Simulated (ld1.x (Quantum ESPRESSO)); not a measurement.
**Rn: pseudopotential generation**

System: radon (Rn, Z = 86), core [Xe], reference valence 4f14 5d10 6s2 6p6, valence charge 32.
Method: TM potential, PBE, scalar-relativistic, made with ld1.x (Quantum ESPRESSO) 7.5.

Input:
```
 &input
   title='Rn', zed=86., rel=1, dft='PBE', iswitch=3,
   config='[Xe] 4f14 5d10 6s2 6p6',
   nld=4, rlderiv=1.95, eminld=-18.0, emaxld=5.0, deld=0.04
 /
 &inputp
   pseudotype=2, tm=.true., lloc=2,
   nlcc=.true., new_core_ps=.true., rcore=0.50,
   file_pseudopw='Rn.UPF', file_wfcaegen='ae.wfc', file_wfcncgen='nc.wfc', file_beta='beta', file_chi='chi'
 /
4
6S  1  0   2.00   0.00  1.80  1.80  0.0
6P  2  1   6.00   0.00  1.55  1.55  0.0
4F  4  3  14.00   0.00  0.60  0.60  0.0
5D  3  2  10.00   0.00  1.60  1.60  0.0
 &test
   configts(1)='4f14 5d10 6s2 6p6'
 /
```

Command:
```bash
ld1.x < Rn.in > Rn.out
```

Log:
```
     Program LD1 v.7.5
     --------------------------- All-electron run ----------------------------

     Rn
     scalar relativistic calculation

     atomic number is 86.00
     dft =PBE   lsd =0 sic =0 latt =0  beta=0.20 tr2=1.0E-14
     Exchange-correlation= PBE
                           (   1   4   3   4   0   0   0)
     mesh =1285 r(mesh) =  99.05277 a.u. xmin = -7.00 dx = 0.01250
     1 Ry =  13.60569312 eV, c = 137.03599908

     n l     nl                  e(Ry)          e(Ha)          e(eV)
     1 0     1S 1( 2.00)     -7250.8474     -3625.4237    -98652.8048
     2 0     2S 1( 2.00)     -1320.3284      -660.1642    -17963.9834
     2 1     2P 1( 6.00)     -1119.0420      -559.5210    -15225.3414
     3 0     3S 1( 2.00)      -323.8099      -161.9049     -4405.6580
     3 1     3P 1( 6.00)      -266.9205      -133.4603     -3631.6391
     4 0     4S 1( 2.00)       -77.1978       -38.5989     -1050.3295
     4 1     4P 1( 6.00)       -58.5804       -29.2902      -797.0274
     3 2     3D 1(10.00)      -212.5576      -106.2788     -2891.9934
     5 0     5S 1( 2.00)       -14.8207        -7.4103      -201.6453
     5 1     5P 1( 6.00)        -9.3917        -4.6958      -127.7804
     4 2     4D 1(10.00)       -38.1697       -19.0848      -519.3251
     4 3     4F 1(14.00)       -15.9245        -7.9623      -216.6643
     5 2     5D 1(10.00)        -3.4005        -1.7002       -46.2660
     6 0     6S 1( 2.00)        -1.6081        -0.8040       -21.8787
     6 1     6P 1( 6.00)        -0.5670        -0.2835        -7.7151

     final scf error:  1.4E-15 reached in  26 iterations

     Etot =  -47113.202978 Ry,  -23556.601489 Ha, -641007.781760 eV

     Ekin =   54073.064525 Ry,   27036.532263 Ha,  735701.522153 eV
     Encl = -118251.269347 Ry,  -59125.634674 Ha,-1608890.482141 eV
     Eh   =   17904.137059 Ry,    8952.068529 Ha,  243598.194452 eV
     Exc  =    -839.135215 Ry,    -419.567608 Ha,  -11417.016224 eV

     normalization and overlap integrals

     s(1S/1S) =  1.000000  <r> =   0.0150  <r2> =    0.0003  r(max) =   0.0092
     s(2S/2S) =  1.000000  <r> =   0.0632  <r2> =    0.0047  r(max) =   0.0534
     s(2P/2P) =  1.000000  <r> =   0.0580  <r2> =    0.0041  r(max) =   0.0449
     s(3S/3S) =  1.000000  <r> =   0.1631  <r2> =    0.0304  r(max) =   0.1508
     s(3P/3P) =  1.000000  <r> =   0.1660  <r2> =    0.0320  r(max) =   0.1527
     s(4S/4S) =  1.000000  <r> =   0.3565  <r2> =    0.1434  r(max) =   0.3356
     s(4P/4P) =  1.000000  <r> =   0.3817  <r2> =    0.1654  r(max) =   0.3572
     s(3D/3D) =  1.000000  <r> =   0.1506  <r2> =    0.0265  r(max) =   0.1235
     s(5S/5S) =  1.000000  <r> =   0.7687  <r2> =    0.6608  r(max) =   0.7194
     s(5P/5P) =  1.000000  <r> =   0.8707  <r2> =    0.8521  r(max) =   0.8051
     s(4D/4D) =  1.000000  <r> =   0.3987  <r2> =    0.1832  r(max) =   0.3617
     s(4F/4F) =  1.000000  <r> =   0.4072  <r2> =    0.1963  r(max) =   0.3192
     s(5D/5D) =  1.000000  <r> =   1.0766  <r2> =    1.3274  r(max) =   0.9353
     s(6S/6S) =  1.000000  <r> =   1.8635  <r2> =    3.9096  r(max) =   1.6416
     s(6P/6P) =  1.000000  <r> =   2.4794  <r2> =    7.0557  r(max) =   2.0558

     ------------------------ End of All-electron run ------------------------

     --------------------- Generating NC pseudopotential ---------------------

      Generating local pot.: lloc=2, matching radius rcloc =   1.6000

      Computing core charge for nlcc:

       r > 0.50 : true rho core
      Core charge pseudized with two Bessel functions
      Integrated core pseudo-charge :  36.26

      Wfc   6S  rcut= 1.814  Using Troullier-Martins method

      Wfc   6P  rcut= 1.562  Using Troullier-Martins method

      Wfc   4F  rcut= 0.604  Using Troullier-Martins method

     ------------------- End of pseudopotential generation -------------------

     --------------------------- All-electron run ----------------------------

     Rn
     scalar relativistic calculation

     atomic number is 86.00
     dft =PBE   lsd =0 sic =0 latt =0  beta=0.20 tr2=1.0E-14
     Exchange-correlation= PBE
                           (   1   4   3   4   0   0   0)
     mesh =1285 r(mesh) =  99.05277 a.u. xmin = -7.00 dx = 0.01250
     1 Ry =  13.60569312 eV, c = 137.03599908

     n l     nl                  e(Ry)          e(Ha)          e(eV)
     1 0     1S 1( 2.00)     -7250.8474     -3625.4237    -98652.8048
     2 0     2S 1( 2.00)     -1320.3284      -660.1642    -17963.9834
     2 1     2P 1( 6.00)     -1119.0420      -559.5210    -15225.3414
     3 0     3S 1( 2.00)      -323.8099      -161.9049     -4405.6580
     3 1     3P 1( 6.00)      -266.9205      -133.4603     -3631.6391
     4 0     4S 1( 2.00)       -77.1978       -38.5989     -1050.3295
     4 1     4P 1( 6.00)       -58.5804       -29.2902      -797.0274
     3 2     3D 1(10.00)      -212.5576      -106.2788     -2891.9934
     5 0     5S 1( 2.00)       -14.8207        -7.4103      -201.6453
     5 1     5P 1( 6.00)        -9.3917        -4.6958      -127.7804
     4 2     4D 1(10.00)       -38.1697       -19.0848      -519.3251
     4 3     4F 1(14.00)       -15.9245        -7.9623      -216.6643
     5 2     5D 1(10.00)        -3.4005        -1.7002       -46.2660
     6 0     6S 1( 2.00)        -1.6081        -0.8040       -21.8787
     6 1     6P 1( 6.00)        -0.5670        -0.2835        -7.7151

     final scf error:  1.4E-15 reached in  26 iterations

     Etot =  -47113.202978 Ry,  -23556.601489 Ha, -641007.781760 eV

     Ekin =   54073.064525 Ry,   27036.532263 Ha,  735701.522153 eV
     Encl = -118251.269347 Ry,  -59125.634674 Ha,-1608890.482141 eV
     Eh   =   17904.137059 Ry,    8952.068529 Ha,  243598.194452 eV
     Exc  =    -839.135215 Ry,    -419.567608 Ha,  -11417.016224 eV

     normalization and overlap integrals

     s(1S/1S) =  1.000000  <r> =   0.0150  <r2> =    0.0003  r(max) =   0.0092
     s(2S/2S) =  1.000000  <r> =   0.0632  <r2> =    0.0047  r(max) =   0.0534
     s(2P/2P) =  1.000000  <r> =   0.0580  <r2> =    0.0041  r(max) =   0.0449
     s(3S/3S) =  1.000000  <r> =   0.1631  <r2> =    0.0304  r(max) =   0.1508
     s(3P/3P) =  1.000000  <r> =   0.1660  <r2> =    0.0320  r(max) =   0.1527
     s(4S/4S) =  1.000000  <r> =   0.3565  <r2> =    0.1434  r(max) =   0.3356
     s(4P/4P) =  1.000000  <r> =   0.3817  <r2> =    0.1654  r(max) =   0.3572
     s(3D/3D) =  1.000000  <r> =   0.1506  <r2> =    0.0265  r(max) =   0.1235
     s(5S/5S) =  1.000000  <r> =   0.7687  <r2> =    0.6608  r(max) =   0.7194
     s(5P/5P) =  1.000000  <r> =   0.8707  <r2> =    0.8521  r(max) =   0.8051
     s(4D/4D) =  1.000000  <r> =   0.3987  <r2> =    0.1832  r(max) =   0.3617
     s(4F/4F) =  1.000000  <r> =   0.4072  <r2> =    0.1963  r(max) =   0.3192
     s(5D/5D) =  1.000000  <r> =   1.0766  <r2> =    1.3274  r(max) =   0.9353
     s(6S/6S) =  1.000000  <r> =   1.8635  <r2> =    3.9096  r(max) =   1.6416
     s(6P/6P) =  1.000000  <r> =   2.4794  <r2> =    7.0557  r(max) =   2.0558

     ------------------------ End of All-electron run ------------------------

     Computing logarithmic derivative in   1.94337

       Warning: n=4, l=3 expected 0 nodes, found 1
       Setting wfc to zero for this iteration
       (This warning will only be printed once per wavefunction)

 %%%%%%%%%%%%%%%%%%%%%%%%%%%%%%%%%%%%%%%%%%%%%%%%%%%%%%%%%%%%%%%%%%%%%%%%%%%%%%
     Error in routine run_pseudo (1):
     Errors in PS-KS equation
 %%%%%%%%%%%%%%%%%%%%%%%%%%%%%%%%%%%%%%%%%%%%%%%%%%%%%%%%%%%%%%%%%%%%%%%%%%%%%%

     stopping ...
```

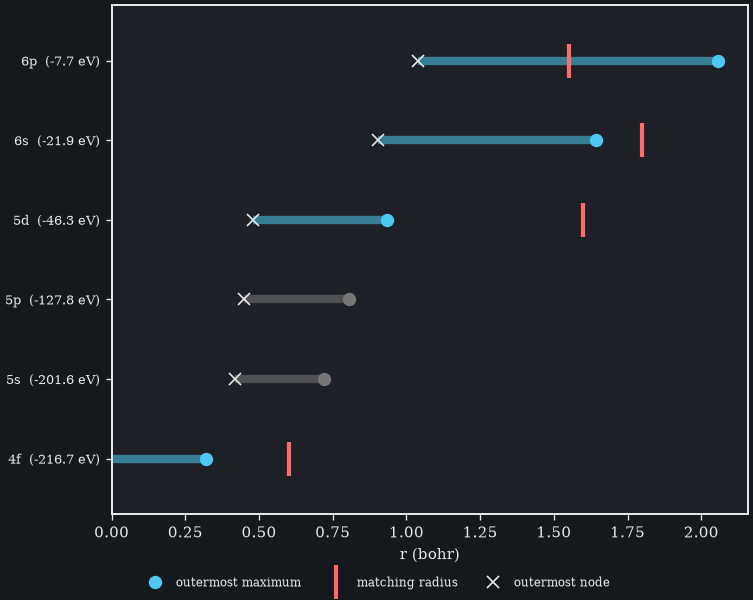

**Figure 1.** Outer shells of the all-electron reference atom: each bar runs from the outermost node (or the nucleus) to the outermost maximum of u(r); the tick is the radius chosen for the pseudo-wave. Shells without a tick have no pseudo-wave of their own. Levels, nodes and maxima are from ld1.x, scalar-relativistic.

- Radii against the shells: 4f: 0.60 bohr, outside the maximum; 5d: 1.60 bohr, outside the maximum; 6s: 1.80 bohr, outside the maximum; 6p: 1.55 bohr, between node and maximum.

What the run reported:

- outcome: ended with an error
- hardware: 1 CPU thread, shared host
- wall time: 0.75 s

What went wrong:

The generator stopped with the message “run_pseudo: Errors in PS-KS equation”. In words: the pseudo-atom solver did not find the valence states with the expected number of nodes, which is the usual sign of a ghost state.
